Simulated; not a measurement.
**SrErAs3: a closer look at a trial structure**

The task, for SrErAs3: see whether it has a gap, which orbitals make up the states near it and how charge is shared.

Method: DFT PBE, scalar-relativistic, plane waves, PAW; 4f electrons in the core of a trivalent norm-conserving potential.

1 further run of the same task is left out (it didn't finish). Runs told in other sessions of the task aren't counted.

### 1 The structure to begin with

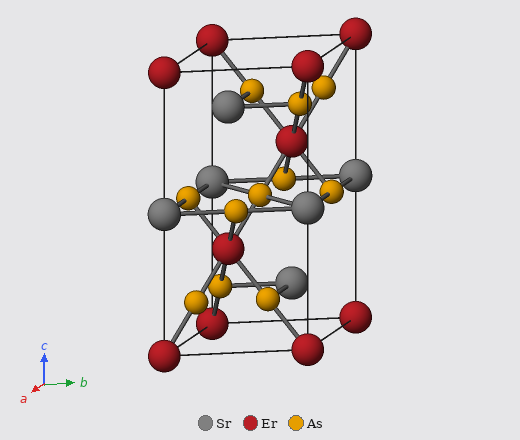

The starting structure, seen slightly off an axis (strontium grey, erbium red, arsenic amber). Atoms on the faces are drawn again on the opposite ones. The cell drawn here is the conventional one.

As a file:

```
Sr Er As
1.0
     3.18403    1.83830    4.23692
    -3.18403    1.83830    4.23692
     0.00000   -3.67660    4.23692
Sr Er As
1 1 3
Direct
  0.50000 0.50000 0.50000
  0.00000 0.00000 0.00000
  0.00000 0.00000 0.50000
  0.50000 0.00000 0.00000
  0.00000 0.50000 0.00000
```

It is the end of an earlier relaxation with the same method, from a generated guess; it needn't be the stable form of this composition. At a tolerance of 0.05 Å it has space group R-3m (No. 166); it has 29.76 Å³/atom, an uncorrected energy of -0.71 eV/atom over the elements.

### 2 Electronic structure at the relaxed geometry

input.yaml

```yaml
crystal:
  lattice:
    - [3.1840260352, 1.8382982885, 4.2369192333]
    - [-3.1840260352, 1.8382982885, 4.2369192333]
    - [0.0, -3.676596577, 4.2369192334]
  atoms:
    - { symbol: Sr, position: [0.5, 0.5, 0.5] }
    - { symbol: Er, position: [0.0, 0.0, 0.0] }
    - { symbol: As, position: [0.0, 0.0, 0.5] }
    - { symbol: As, position: [0.5, 0.0, 0.0] }
    - { symbol: As, position: [0.0, 0.5, 0.0] }
basis:
  ecutwfc: 770
kpoints:
  mp_grid: { grid: [6, 6, 6] }
  band_path:
    path:
      - [[0.0, 0.0, 0.0], [0.5, 0.5, 0.5], [0.70783431, 0.29216569, 0.5]]
      - [[0.5, -0.29216569, 0.29216569], [0.5, 0.0, 0.0], [0.0, 0.0, 0.0], [0.39608284, -0.39608284, 0.0]]
      - [[0.60391716, 0.0, 0.39608284], [0.5, 0.0, 0.5], [0.0, 0.0, 0.0]]
    npoints: 14
hamiltonian:
  xc: pbe
  pseudopotentials:
    kind: paw
    paw: { Er: "pseudopotentials/pbe/nc/lanthanide_3plus/Er.nc.paw" }
scf:
  occupations: { method: gaussian, width: 0.1 }
  n_extra_bands: 12
output:
  forces: true
  stress: true
  eigenvalues: true
  populations: true
  dos: { projected: true, de: 0.02, nscf_kmesh: { grid: [8, 8, 8] } }
  bader: true
```

Launch:

```bash
$ dft run input.yaml --threads 1 --pin off --max-ram 2560MiB --backend cpu --events-out ev --progress --plain --runs-dir out
```

The log of the run:

```text
Error: output.bader: true with hamiltonian.pseudopotentials: <unaugmented record beside PAW files> — this reads the all-electron partial waves of every species, and a norm-conserving record has none; drop the request, or put every species on PAW files
```

Wall time 0.07 s (1 thread of Arm Neoverse V1, shared host); peak memory 0.071 GiB.

The input was turned down before any cycle.

### 3 Electronic structure at the relaxed geometry

input.yaml, as its differences from that of step 2:

```diff
@@ -15,8 +15,2 @@
   mp_grid: { grid: [6, 6, 6] }
-  band_path:
-    path:
-      - [[0.0, 0.0, 0.0], [0.5, 0.5, 0.5], [0.70783431, 0.29216569, 0.5]]
-      - [[0.5, -0.29216569, 0.29216569], [0.5, 0.0, 0.0], [0.0, 0.0, 0.0], [0.39608284, -0.39608284, 0.0]]
-      - [[0.60391716, 0.0, 0.39608284], [0.5, 0.0, 0.5], [0.0, 0.0, 0.0]]
-    npoints: 14
 hamiltonian:
@@ -35,2 +29,6 @@
   dos: { projected: true, de: 0.02, nscf_kmesh: { grid: [8, 8, 8] } }
-  bader: true
+  bader: false
+  write_density: true
+  write_potential: true
+  elf: true
+  volumetric_format: npy
```

Launch:

```bash
$ dft run input.yaml --threads 1 --pin off --max-ram 2560MiB --backend cpu --events-out ev --progress --plain --runs-dir out
```

The log of the run:

```text
Warning: RAYON_NUM_THREADS=1 ignored (pool sized by the plan → 1); use --threads N
Er: read from a norm-conserving record beside PAW files; such a site has no one-centre terms, and under a hybrid no exact exchange with its core (scaled_semilocal), whatever hamiltonian.pseudopotentials.frozen_core_exchange says
scf.n_extra_bands = 12 over 33 filled bands (N_el = 66.0): the run solves 45 bands
Engine: dft, aarch64-unknown-linux-gnu
Pseudopotentials: kind: paw
Pseudopotential: Sr, paw, valence charge 10, recommended cutoff 420 eV (normal), Sr.paw
Pseudopotential: Er, nc, valence charge 11, recommended cutoff 761.918815 eV (normal), <dir>
Pseudopotential: As, paw, valence charge 15, recommended cutoff 420 eV (normal), As.paw
Functional definition: PBE
  parameter kappa = 0.804
  parameter beta = 0.06672455060314922
  exchange = pbe_x(kappa = kappa, mu = beta*pi^2/3)
  correlation = pbe_c(beta = beta)
Crystal: 5 atoms, lattice volume = 148.797 Å³
Basis set: ecut = 770 eV, 7189 PW (Γ), exchange–correlation on 108×108×108 points (8 copies of the dense FFT grid, shifted against one another)
Bands: 45, of which v1, the nominal top of the filled ones, is band 33 counted from 1 (32 counted from 0)
Symmetry: 12 space group operations
Space group: R-3m (ITA 166), of the structure as read, at distance tolerance 5.3e-5 Å
k-points: 32 of 216
Non-local potential: Sr, projectors of the file, l = 0: 3, l = 1: 2, l = 2: 2
Non-local potential: Er, projectors of the file, l = 0: 2, l = 1: 2, l = 2: 2, l = 3: 1
Non-local potential: As, projectors of the file, l = 0: 2, l = 1: 2, l = 2: 3, l = 3: 1
PAW form: soft (Blöchl's): semilocal exchange-correlation on the pseudo side does not see the compensation charge
PAW one-centre angular grid: Sr, 110 points (default); XC on 64 Gauss nodes
PAW one-centre angular grid: As, 590 points (default); XC on 64 Gauss nodes
Initial density: superposition of atomic densities (chi_scale 0.1, normalization cell, long waves kept (reshape's long-wave potential 0.00 eV rms))
Initial wavefunctions: pseudopotential atomic-orbital guess
Functional: x = pbe(κ = 0.804, μ = 0.2195149727645171), c = pbe(β = 0.06672455060314922)
SCF iter   1: F=—  HF=-19346.078376 eV  |F-HF|=—  |Δ(HF+E_count)|=         —  Δρ=4.06e-2  dr2=4.57e0  ethr=3.10e-3  ⟨swp⟩=8.0  Hψ=6987  notcnv=0  defer=3
preconditioner: auto → Kerker (q_TF=auto, 2.383 Å⁻¹)  [metal: Δε(μ)=0.031 eV  Ē_g=7.509 eV  σ=0.100 eV  W_gap=0.17  n_scr=32 (ndim 8)  ℏωp=13.6 eV  f_vac=0.000  D(μ)=2.21/eV (n_scr^D=14)]
SCF iter   2: F=—  HF=-19345.088360 eV  |F-HF|=—  |Δ(HF+E_count)|=   9.90e-1  Δρ=2.34e-2  dr2=1.54e0  ethr=3.10e-3  ⟨swp⟩=3.1  Hψ=2139  notcnv=0  defer=185
SCF iter   3: F=—  HF=-19344.609520 eV  |F-HF|=—  |Δ(HF+E_count)|=   4.79e-1  Δρ=6.22e-3  dr2=1.22e-1  ethr=2.33e-3  ⟨swp⟩=3.2  Hψ=2042  notcnv=0  defer=185
SCF iter   4: F=—  HF=-19344.579971 eV  |F-HF|=—  |Δ(HF+E_count)|=   2.95e-2  Δρ=3.46e-3  dr2=4.46e-2  ethr=1.84e-4  ⟨swp⟩=2.1  Hψ=2615  notcnv=0  defer=189
SCF iter   5: F=—  HF=-19344.578702 eV  |F-HF|=—  |Δ(HF+E_count)|=   1.27e-3  Δρ=1.35e-3  dr2=8.91e-3  ethr=6.76e-5  ⟨swp⟩=2.8  Hψ=2222  notcnv=0  defer=186
SCF iter   6: F=—  HF=-19344.580384 eV  |F-HF|=—  |Δ(HF+E_count)|=   1.68e-3  Δρ=4.68e-4  dr2=9.11e-4  ethr=1.35e-5  ⟨swp⟩=2.0  Hψ=1692  notcnv=0  defer=186
SCF iter   7: F=—  HF=-19344.580726 eV  |F-HF|=—  |Δ(HF+E_count)|=   3.42e-4  Δρ=1.64e-4  dr2=1.01e-4  ethr=1.38e-6  ⟨swp⟩=2.0  Hψ=1667  notcnv=0  defer=186
SCF iter   8: F=—  HF=-19344.580751 eV  |F-HF|=—  |Δ(HF+E_count)|=   2.55e-5  Δρ=4.31e-5  dr2=8.05e-6  ethr=1.53e-7  ⟨swp⟩=2.0  Hψ=1667  notcnv=0  defer=186
SCF iter   9: F=—  HF=-19344.580879 eV  |F-HF|=—  |Δ(HF+E_count)|=   1.27e-4  Δρ=1.40e-5  dr2=6.06e-7  ethr=1.22e-8  ⟨swp⟩=2.0  Hψ=2118  notcnv=0  defer=186
SCF iter  10: F=-19344.580879 eV  HF=-19344.580879 eV  |F-HF|=3.47e-9  |Δ(HF+E_count)|=   3.61e-7  Δρ=3.77e-6  dr2=3.20e-8  ethr=1.52e-10  ⟨swp⟩=18.5  Hψ=12689  notcnv=0
SCF 1 converged in 10 iterations: F = -19344.580879 eV  dr2 = 3.20e-8
NSCF: frozen V_eff on 65 k-points
SCF converged after 10 iterations
Free energy (F): -19344.580879 eV
Harris-Foulkes:  -19344.580879 eV  (|F-HF|=3.47e-9)
Internal energy: -19344.566352 eV  (E = F + TS)
E sigma→0 (E₀):  -19344.573615 eV
Entropy (-TS):   -0.014527 eV (-2.905 meV/atom)
Fermi energy:    7.802529 eV
--- Per-component energies (eV) ---
  E_band       = -1050.168339
  E_kinetic    = 857.204473
  E_local      = -7747.994481  (includes V_loc(G=0)·N_el)
  E_nonlocal   = -1816.966385
  E_hartree    = 3804.102180
  E_xc         = -724.961647
  E_vxc        = -607.826818  (∫ρ·V_xc dr)
  E_paw        = -8199.010696  (= ΣΔE_a)
  E_vpaw       = 657.219382  (= ΣTr[D̂ρ^β])
  E_aug_tail   = -0.000010  (compensation charges beyond the density's cutoff)
  E_ewald      = -5516.939786
  E_smearing   = -0.014527  (= −TS)
  E_closure    = -0.000000  (closes the sum)
  Σ components = -19344.580879   (vs F -19344.580879, Δ=0.00e0)
--- Forces (eV/Å), atoms counted from 1 ---
  atom   1  Sr     0.00000000    -0.00000000     0.00000000
  atom   2  Er    -0.00000000     0.00000000     0.00000000
  atom   3  As     0.00000000     0.00000000     0.00000000
  atom   4  As     0.00000000     0.00000000    -0.00000000
  atom   5  As     0.00000000     0.00000000    -0.00000000
  max |Σ_I F_I| component: 1.60e-29 eV/Å
--- Stress (GPa, compression-positive) ---
        0.037651      -0.000000      -0.000000
       -0.000000       0.037651      -0.000000
       -0.000000      -0.000000       0.036524
  P = ⅓ Tr σ = 0.0373 GPa (0.373 kbar)
--- Band table (eV; the first three rows and the last of 32) ---
  k-point 0: bands = ["-42.7494", "-27.6974", "-27.3512", "-27.3428", "-27.3428", "-27.3303", "-27.3303", "-27.3150", "-27.2650", "-27.2571", "-27.2571", "-27.1628", "-27.1628", "-27.1599", "-27.1589", "-27.1578", "-27.1578", "-16.6623", "-16.6560", "-16.6560", "-9.8098", "-9.6964", "-9.6964", "-3.8103", "-1.6084", "-1.6084", "3.9051", "5.3545", "5.3545", "6.5726", "7.2847", "7.2847", "7.8951", "8.6799", "8.6799", "9.5307", "10.8723", "10.8723", "11.0347", "11.2708", "11.2708", "11.7098", "12.1638", "12.1638", "12.5736"]
  k-point 1: bands = ["-42.7494", "-27.6967", "-27.3509", "-27.3432", "-27.3425", "-27.3305", "-27.3296", "-27.3160", "-27.2646", "-27.2578", "-27.2571", "-27.1628", "-27.1625", "-27.1601", "-27.1592", "-27.1582", "-27.1578", "-16.6628", "-16.6562", "-16.6558", "-9.8104", "-9.7026", "-9.6977", "-3.6777", "-1.7196", "-1.5927", "4.1226", "5.1064", "5.4574", "6.3349", "6.9258", "7.0735", "8.2418", "8.4474", "8.8433", "9.4246", "9.7114", "10.6791", "11.4024", "11.4899", "11.7439", "12.1074", "12.5339", "12.5810", "12.9622"]
  k-point 2: bands = ["-42.7493", "-27.6952", "-27.3503", "-27.3441", "-27.3419", "-27.3310", "-27.3277", "-27.3185", "-27.2635", "-27.2594", "-27.2571", "-27.1628", "-27.1620", "-27.1604", "-27.1598", "-27.1590", "-27.1579", "-16.6641", "-16.6566", "-16.6555", "-9.8118", "-9.7148", "-9.7004", "-3.3405", "-2.0145", "-1.5611", "4.4475", "4.9312", "5.7875", "5.9561", "6.5453", "6.7955", "7.3724", "7.8885", "8.7469", "9.7953", "10.3504", "10.4755", "11.6716", "11.7302", "11.8756", "11.9844", "12.4060", "12.4880", "13.5812"]
  k-point 31: bands = ["-42.7491", "-27.6973", "-27.3511", "-27.3428", "-27.3428", "-27.3303", "-27.3303", "-27.3150", "-27.2674", "-27.2573", "-27.2573", "-27.1627", "-27.1627", "-27.1612", "-27.1590", "-27.1585", "-27.1585", "-16.6685", "-16.6566", "-16.6566", "-9.8184", "-9.6999", "-9.6999", "-3.2252", "-1.3709", "-1.3709", "2.7303", "4.1572", "4.7393", "4.7393", "6.0410", "6.0410", "9.7552", "10.3763", "10.6395", "10.6395", "10.8593", "10.8593", "11.7885", "11.9443", "11.9443", "12.0369", "12.0369", "12.0634", "14.1790"]
--- Löwdin populations: 5 sites ---
  site symbol       q [e]
     0     Sr      8.3242
     1     Er     10.6908
     2     As     15.5443
     3     As     15.5443
     4     As     15.5443
  spilling = 0.005336 (of n_electrons = 66.000000)
```

Run time: 93 s. Hardware: 1 thread of Arm Neoverse V1, shared host; peak memory 0.92 GiB.

Per atom:

```tsv
atom	Löwdin electrons
Sr1	8.32
Er2	10.69
As3	15.54
As4	15.54
As5	15.54
```

The Löwdin counts miss 0.35 of the 66 electrons, which the atomic orbitals do not span, so they are no charges.

Counts of states by energy window (eV from the Fermi level), total and by projection:

```csv
from,to,total,Sr 5s,Er 5d,As 4p
-8,-7,0.00,0.00,0.00,0.00
-7,-6,0.00,0.00,0.00,0.00
-6,-5,0.00,0.00,0.00,0.00
-5,-4,0.46,0.00,0.05,0.34
-4,-3,2.47,0.08,0.26,1.90
-3,-2,3.84,0.07,0.51,2.95
-2,-1,4.78,0.04,0.71,3.74
-1,0,2.41,0.01,0.22,1.97
0,1,1.47,0.04,0.27,1.00
1,2,2.57,0.13,0.87,1.14
2,3,4.76,0.29,1.57,1.68
3,4,3.68,0.35,1.13,0.44
```

The solved bands begin to run out at 4.8 eV, so nothing above is shown.

Below -8 eV lie 52 or so more states.

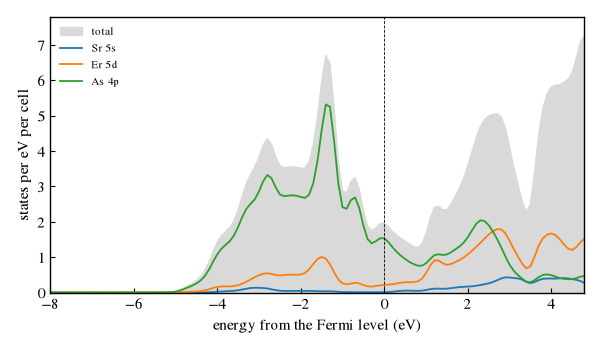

Total and projected density of states, smoothed over about 0.40 eV.

Axes a, b and c in the maps are those of this run's conventional cell (a, b, c = 6.368, 6.368, 12.711 Å).

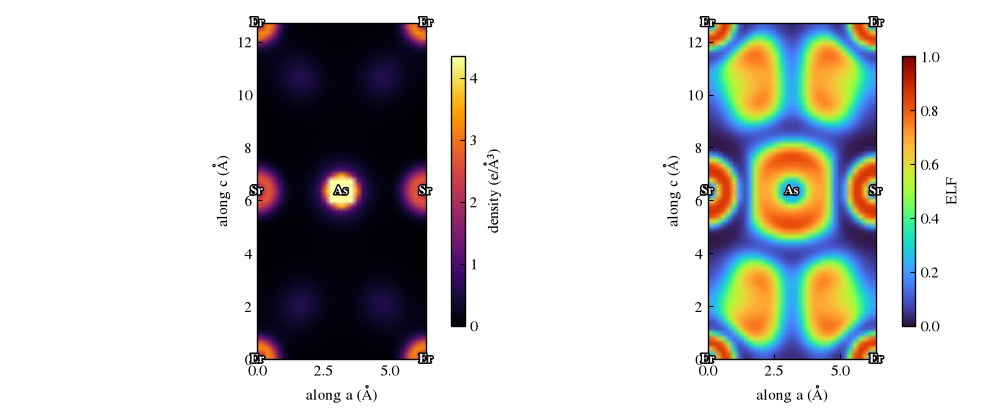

Density (left) and ELF (right) in a lattice plane of the grid's cell (edges 6.37 and 12.71 Å, at 0.000 of the third edge), which holds Sr and Er and As. Only atoms in the plane are labelled; the density scale stops at 4.34 e/Å³. Both are smooth fields of the valence electrons: close to the nuclei they are not physical.

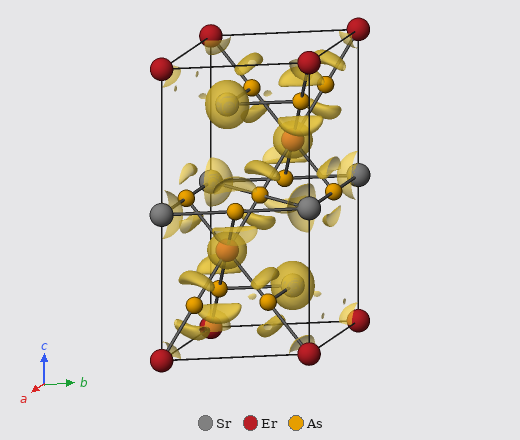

Surface of ELF = 0.76, drawn in one cell.

The highest ELF values outside the cores: 0.82 beside As, off the lines to its neighbours, 1.2 Å from As.

### 4 The same system, input altered

input.yaml

```yaml
crystal:
  lattice:
    - [3.1840260352, 1.8382982885, 4.2369192333]
    - [-3.1840260352, 1.8382982885, 4.2369192333]
    - [0.0, -3.676596577, 4.2369192334]
  atoms:
    - { symbol: Sr, position: [0.5, 0.5, 0.5] }
    - { symbol: Er, position: [0.0, 0.0, 0.0] }
    - { symbol: As, position: [0.0, 0.0, 0.5] }
    - { symbol: As, position: [0.5, 0.0, 0.0] }
    - { symbol: As, position: [0.0, 0.5, 0.0] }
kpoints:
  mp_grid: { grid: [6, 6, 6] }
hamiltonian:
  xc: pbe
  pseudopotentials:
    kind: paw
    paw: { Er: "pseudopotentials/pbe/nc/lanthanide_3plus/Er.nc.paw" }
  hubbard: { sites: [{ species: Er, l: f, u_eff: 8.0 }], double_counting: fll }
scf:
  occupations: { method: gaussian, width: 0.15 }
output:
  forces: true
  eigenvalues: true
  stress: true
```

Launch:

```bash
$ dft run input.yaml --threads 1 --pin off --max-ram 2560MiB --backend cpu --events-out ev --progress --plain --runs-dir out
```

The log of the run:

```text
Error: inconsistent input (hamiltonian.hubbard.sites[].l, hamiltonian.hubbard.sites[].shell): hamiltonian.hubbard: the Er pseudopotential carries no l=3 pseudo-atomic shell — pick an l its table provides
```

Wall time 0.12 s (1 thread of Arm Neoverse V1, shared host); peak memory 0.077 GiB.

### 5 Why it ended so

The run ended at the input check. Its message: «inconsistent input (hamiltonian.hubbard.sites[].l, hamiltonian.hubbard.sites[].shell): hamiltonian.hubbard: the Er pseudopotential carries no l=3 pseudo-atomic shell — pick an l its table provides»

Look at the input: hamiltonian.hubbard.sites is [{species: Er, l: f, u_eff: 8.0}]. There is no such shell to put a U on.

What to do: delete hamiltonian.hubbard.sites.

### 6 What came out

| quantity | value |
| --- | --- |
| gap | none (metal) |
| states at the Fermi level | 2.29 per eV per cell |

In words: It comes out metallic. Of the projected weight within 0.25 eV of the Fermi level, the largest part is As 4p (83 %). Spin-orbit coupling is left out, which matters for the bands of Er. The lanthanide's 4f electrons sit in the core of its potential, so it is trivalent by construction and shows no f bands or moments.
